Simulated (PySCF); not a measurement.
Property calculation, with input and output: C$_{4}$H$_{3}$B

The run: property calculation of C$_{4}$H$_{3}$B, SMILES C#CBC#C. Method and program: BP86/cc-pVTZ, RKS (PySCF 2.14.0).

The geometry comes from this level: GFN2-xTB.

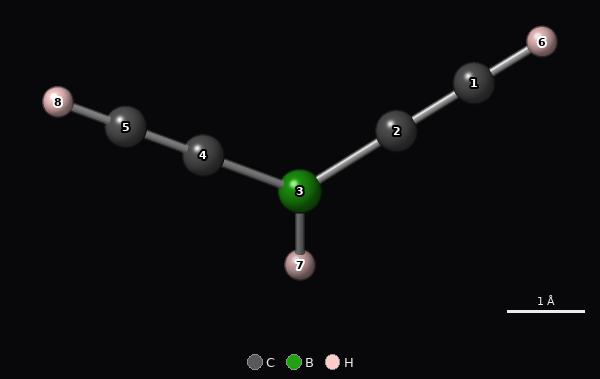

The structure (ball-and-stick view, seen at a tilt; atoms are numbered from 1 in the order of the input). Bond lengths as drawn: B–C 1.50 Å, B–H 1.17 Å, C–C 1.21 Å and C–H 1.05 Å.

### Input file (run.py)
```python
# C#CBC#C
import numpy
from pyscf import gto, scf, dft, lo

mol = gto.M(
    atom='''
C      0.077535     3.676254     2.623677
C      0.743040     1.863005     1.414649
B      1.582154    -0.401888    -0.084622
C     -0.376169    -1.955810    -1.438837
C     -1.944339    -3.202028    -2.525411
H     -0.497905     5.259542     3.679788
H      3.726464    -0.948945    -0.193697
H     -3.310781    -4.290132    -3.475528
''',
    verbose=3,
    max_memory=1860,
    unit='bohr',
    charge=0,
    spin=0,
    basis='cc-pvtz',
)

mf = dft.RKS(mol)
mf.xc = 'bp86'
mf.conv_tol = 1e-06
mf.grids.level = 4
mf.kernel()

e_tot = mf.e_tot
print('E = %.10f Eh' % e_tot)
mf.analyze()
quad = mf.quad_moment()
occ = mf.mo_coeff[:, mf.mo_occ > 0]
iaos = lo.vec_lowdin(lo.iao.iao(mol, occ), mf.get_ovlp())
c = iaos.T @ mf.get_ovlp() @ occ
pop_iao, q_iao = scf.hf.mulliken_pop(lo.iao.reference_mol(mol), (c * mf.mo_occ[mf.mo_occ > 0]) @ c.T, numpy.eye(c.shape[0]), verbose=0)
print('IAO charges', numpy.round(q_iao, 4))
```

Launch command:
```bash
OMP_NUM_THREADS=1 python run.py
```

### Log
```
converged SCF energy = -178.995853643728
E = -178.9958536437 Eh
**** MO energy ****
MO #1   energy= -9.91945022995844  occ= 2
MO #2   energy= -9.91904816475909  occ= 2
MO #3   energy= -9.90258532983738  occ= 2
MO #4   energy= -9.902416804071    occ= 2
MO #5   energy= -6.54172980183088  occ= 2
MO #6   energy= -0.700593072944482 occ= 2
MO #7   energy= -0.690833945148537 occ= 2
MO #8   energy= -0.551640950938399 occ= 2
MO #9   energy= -0.50806404912392  occ= 2
MO #10  energy= -0.475167354078078 occ= 2
MO #11  energy= -0.398109942075234 occ= 2
MO #12  energy= -0.362430611364392 occ= 2
MO #13  energy= -0.300288678429631 occ= 2
MO #14  energy= -0.27161780536305  occ= 2
MO #15  energy= -0.260958698305749 occ= 2
MO #16  energy= -0.260107211427434 occ= 2
MO #17  energy= -0.131504534360749 occ= 0
MO #18  energy= -0.0235728058510798 occ= 0
MO #19  energy= -0.0017021330683874 occ= 0
MO #20  energy= 0.00699065742420695 occ= 0
MO #21  energy= 0.0529221487742587 occ= 0
MO #22  energy= 0.0542416455137768 occ= 0
MO #23  energy= 0.0752915828623693 occ= 0
MO #24  energy= 0.0836935425762345 occ= 0
MO #25  energy= 0.102938765221211  occ= 0
MO #26  energy= 0.120787435683859  occ= 0
MO #27  energy= 0.167394692184995  occ= 0
MO #28  energy= 0.182471428233535  occ= 0
MO #29  energy= 0.213848016873306  occ= 0
MO #30  energy= 0.216297533152944  occ= 0
MO #31  energy= 0.251957316567498  occ= 0
MO #32  energy= 0.258346159026858  occ= 0
MO #33  energy= 0.277730439331494  occ= 0
MO #34  energy= 0.293256411089128  occ= 0
MO #35  energy= 0.318089524929709  occ= 0
MO #36  energy= 0.372531278628527  occ= 0
MO #37  energy= 0.383047431794541  occ= 0
MO #38  energy= 0.383907900744092  occ= 0
MO #39  energy= 0.385633650553178  occ= 0
MO #40  energy= 0.400805424496486  occ= 0
MO #41  energy= 0.41063520762444   occ= 0
MO #42  energy= 0.434021466170158  occ= 0
MO #43  energy= 0.470423061158784  occ= 0
MO #44  energy= 0.472319218257039  occ= 0
MO #45  energy= 0.480636223273922  occ= 0
MO #46  energy= 0.491989907023174  occ= 0
MO #47  energy= 0.501059560220325  occ= 0
MO #48  energy= 0.550200218811135  occ= 0
MO #49  energy= 0.557497450786804  occ= 0
MO #50  energy= 0.579319433934209  occ= 0
MO #51  energy= 0.595942884522445  occ= 0
MO #52  energy= 0.616192674896062  occ= 0
MO #53  energy= 0.622984231583739  occ= 0
MO #54  energy= 0.678014783388152  occ= 0
MO #55  energy= 0.717532871433722  occ= 0
MO #56  energy= 0.738766286441709  occ= 0
MO #57  energy= 0.746985650052153  occ= 0
MO #58  energy= 0.791100530990005  occ= 0
MO #59  energy= 0.801793406785877  occ= 0
MO #60  energy= 0.804751608264374  occ= 0
MO #61  energy= 0.813286060651137  occ= 0
MO #62  energy= 0.846753795654291  occ= 0
MO #63  energy= 0.863967162361478  occ= 0
MO #64  energy= 0.881011323984321  occ= 0
MO #65  energy= 0.950318850281997  occ= 0
MO #66  energy= 0.986637799323004  occ= 0
MO #67  energy= 1.01522053534058   occ= 0
MO #68  energy= 1.01755128984854   occ= 0
MO #69  energy= 1.09683510816927   occ= 0
MO #70  energy= 1.11449623755203   occ= 0
MO #71  energy= 1.11499667988265   occ= 0
MO #72  energy= 1.12249626649867   occ= 0
MO #73  energy= 1.16528276586437   occ= 0
MO #74  energy= 1.19014485636097   occ= 0
MO #75  energy= 1.28119853129104   occ= 0
MO #76  energy= 1.31295389130034   occ= 0
MO #77  energy= 1.3151374161312    occ= 0
MO #78  energy= 1.3421787344598    occ= 0
MO #79  energy= 1.36293152267591   occ= 0
MO #80  energy= 1.37171099507714   occ= 0
MO #81  energy= 1.37790814296996   occ= 0
MO #82  energy= 1.38737161951997   occ= 0
MO #83  energy= 1.42193802368087   occ= 0
MO #84  energy= 1.52261840500542   occ= 0
MO #85  energy= 1.52555200304404   occ= 0
MO #86  energy= 1.58987474798446   occ= 0
MO #87  energy= 1.7454218198039    occ= 0
MO #88  energy= 1.7753343916964    occ= 0
MO #89  energy= 1.86289625652531   occ= 0
MO #90  energy= 1.87891091806452   occ= 0
MO #91  energy= 1.88933961838588   occ= 0
MO #92  energy= 1.8938876471452    occ= 0
MO #93  energy= 1.91357498358621   occ= 0
MO #94  energy= 1.95200249725876   occ= 0
MO #95  energy= 1.96673757629287   occ= 0
MO #96  energy= 1.98544853131681   occ= 0
MO #97  energy= 2.02039527784715   occ= 0
MO #98  energy= 2.11495729207635   occ= 0
MO #99  energy= 2.15470817418419   occ= 0
MO #100 energy= 2.18152408641481   occ= 0
MO #101 energy= 2.23968175581385   occ= 0
MO #102 energy= 2.27438748433856   occ= 0
MO #103 energy= 2.28994214887547   occ= 0
MO #104 energy= 2.30540192832482   occ= 0
MO #105 energy= 2.32139674211247   occ= 0
MO #106 energy= 2.34160451462413   occ= 0
MO #107 energy= 2.42407900391566   occ= 0
MO #108 energy= 2.44818907679407   occ= 0
MO #109 energy= 2.44878561100504   occ= 0
MO #110 energy= 2.44909674127818   occ= 0
MO #111 energy= 2.46751175218277   occ= 0
MO #112 energy= 2.48991970132622   occ= 0
MO #113 energy= 2.49230605763892   occ= 0
MO #114 energy= 2.53010425509639   occ= 0
MO #115 energy= 2.55361672524055   occ= 0
MO #116 energy= 2.58569896700261   occ= 0
MO #117 energy= 2.58748614916444   occ= 0
MO #118 energy= 2.68665941387979   occ= 0
MO #119 energy= 2.77150120239164   occ= 0
MO #120 energy= 2.78161858481533   occ= 0
MO #121 energy= 2.78280933991381   occ= 0
MO #122 energy= 2.79292822856531   occ= 0
MO #123 energy= 2.81661871341335   occ= 0
MO #124 energy= 2.82300560461289   occ= 0
MO #125 energy= 2.82772213086119   occ= 0
MO #126 energy= 2.83706460587678   occ= 0
MO #127 energy= 2.83840652158912   occ= 0
MO #128 energy= 2.84630044436586   occ= 0
MO #129 energy= 2.85354051542254   occ= 0
MO #130 energy= 2.85634121874483   occ= 0
MO #131 energy= 2.8731532085258    occ= 0
MO #132 energy= 2.87517956459889   occ= 0
MO #133 energy= 2.91524555275222   occ= 0
MO #134 energy= 2.92126438078434   occ= 0
MO #135 energy= 2.93170225103065   occ= 0
MO #136 energy= 2.96784416972383   occ= 0
MO #137 energy= 2.9853343104411    occ= 0
MO #138 energy= 3.01646080502699   occ= 0
MO #139 energy= 3.05983812823712   occ= 0
MO #140 energy= 3.0686551940905    occ= 0
MO #141 energy= 3.06975826262069   occ= 0
MO #142 energy= 3.1399344372657    occ= 0
MO #143 energy= 3.15745965768711   occ= 0
MO #144 energy= 3.18700231155601   occ= 0
MO #145 energy= 3.25416227393018   occ= 0
MO #146 energy= 3.30453220936669   occ= 0
MO #147 energy= 3.34356465423599   occ= 0
MO #148 energy= 3.37037942184967   occ= 0
MO #149 energy= 3.44651666681016   occ= 0
MO #150 energy= 3.46874141270966   occ= 0
MO #151 energy= 3.50617830795929   occ= 0
MO #152 energy= 3.54821023668124   occ= 0
MO #153 energy= 3.57805284161714   occ= 0
MO #154 energy= 3.65270007100299   occ= 0
MO #155 energy= 3.75250247131627   occ= 0
MO #156 energy= 3.78481594986295   occ= 0
MO #157 energy= 3.79162942753136   occ= 0
MO #158 energy= 3.86124654627962   occ= 0
MO #159 energy= 3.89247243238438   occ= 0
MO #160 energy= 3.91249465977592   occ= 0
MO #161 energy= 3.93129834873412   occ= 0
MO #162 energy= 3.96587192673724   occ= 0
MO #163 energy= 4.00170343025787   occ= 0
MO #164 energy= 4.03561501594921   occ= 0
MO #165 energy= 4.08693569463759   occ= 0
MO #166 energy= 4.097505506915     occ= 0
MO #167 energy= 4.33953955676125   occ= 0
MO #168 energy= 4.3504160191319    occ= 0
MO #169 energy= 4.38936881756018   occ= 0
MO #170 energy= 4.40590736245855   occ= 0
MO #171 energy= 4.49524531586262   occ= 0
MO #172 energy= 4.64668413405661   occ= 0
MO #173 energy= 4.64827062478291   occ= 0
MO #174 energy= 4.79118686933845   occ= 0
MO #175 energy= 4.81721659241289   occ= 0
MO #176 energy= 4.8860080784185    occ= 0
MO #177 energy= 4.92208890363785   occ= 0
MO #178 energy= 5.01355717419123   occ= 0
MO #179 energy= 5.36632439085099   occ= 0
MO #180 energy= 5.44227084848553   occ= 0
MO #181 energy= 5.46455032392095   occ= 0
MO #182 energy= 5.64465630121285   occ= 0
MO #183 energy= 5.68646449095517   occ= 0
MO #184 energy= 5.77197165315899   occ= 0
MO #185 energy= 5.80064322523772   occ= 0
MO #186 energy= 5.98827749653394   occ= 0
MO #187 energy= 6.06446648648998   occ= 0
MO #188 energy= 8.25621269748449   occ= 0
MO #189 energy= 8.50485951650835   occ= 0
MO #190 energy= 10.5631058413569   occ= 0
MO #191 energy= 15.9369225428973   occ= 0
MO #192 energy= 16.1179860881635   occ= 0
 ** Mulliken atomic charges  **
charge of    0C =     -0.13601
charge of    1C =     -0.06696
charge of    2B =      0.00733
charge of    3C =     -0.06872
charge of    4C =     -0.13374
charge of    5H =      0.17839
charge of    6H =      0.04145
charge of    7H =      0.17826
Dipole moment(X, Y, Z, Debye): -0.95113,  0.23217,  0.04442
Traceless quadrupole moment (Debye*A):

IAO charges [-0.166  -0.1012  0.072  -0.103  -0.1637  0.2108  0.0406  0.2106]
```

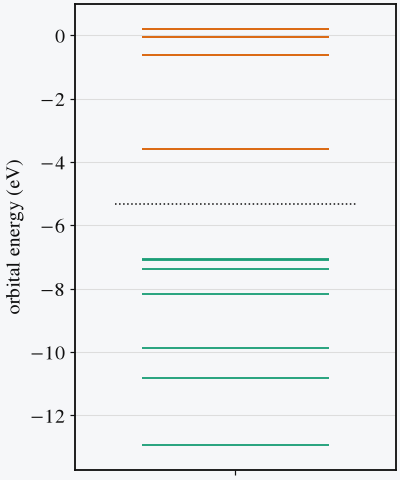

Orbital energies near the frontier; the dotted line parts filled from empty levels, and levels within 0.02 eV of each other stand side by side. Highest filled −7.08 eV, lowest empty −3.58 eV, 3.50 eV apart.

### Results in brief

| quantity | value |
| --- | --- |
| outcome | converged |
| total energy | −178.995854 hartree |
| basis functions | 192 |
| HOMO | −7.08 eV |
| LUMO | −3.58 eV |
| dipole moment | 0.98 D |
| hardware | 1 thread of Arm Neoverse V2, 24 GiB of memory available, shared host |
| wall time | 30 s |
| peak memory | 1.7 GiB |
